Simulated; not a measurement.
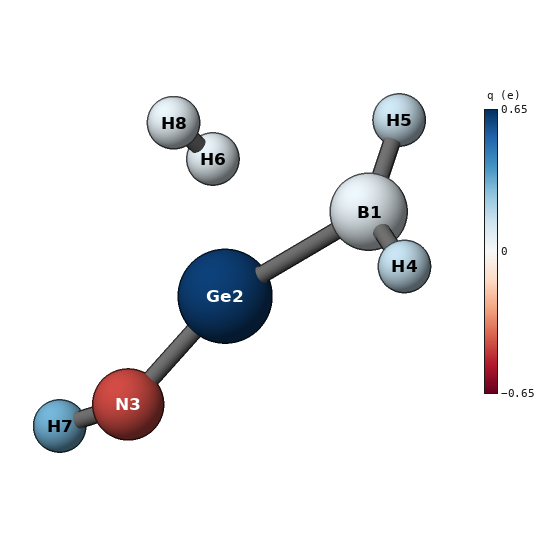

Atoms are coloured by their Mulliken charges. State: charge +1, singlet. The geometry was computed by an optimisation with PBE0-D4/def2-TZVP. No frequency run is at hand to confirm it as a minimum. Properties computed with RKS PBE0-D4/def2-TZVP.

Give the Mulliken charges atom by atom.

```tsv
atom	value (e)
B1	0.06
Ge2	0.61
N3	−0.43
H4	0.16
H5	0.15
H6	0.07
H7	0.31
H8	0.07
```

Mulliken values depend strongly on the basis set and can even reverse the polarity of a bond.

The PBE0-D4/def2-TZVP run behind this (8 atoms in its input) took 64 s on 2 threads of Arm Neoverse N1. The host was shared, so the time is rough. The program was a development build.
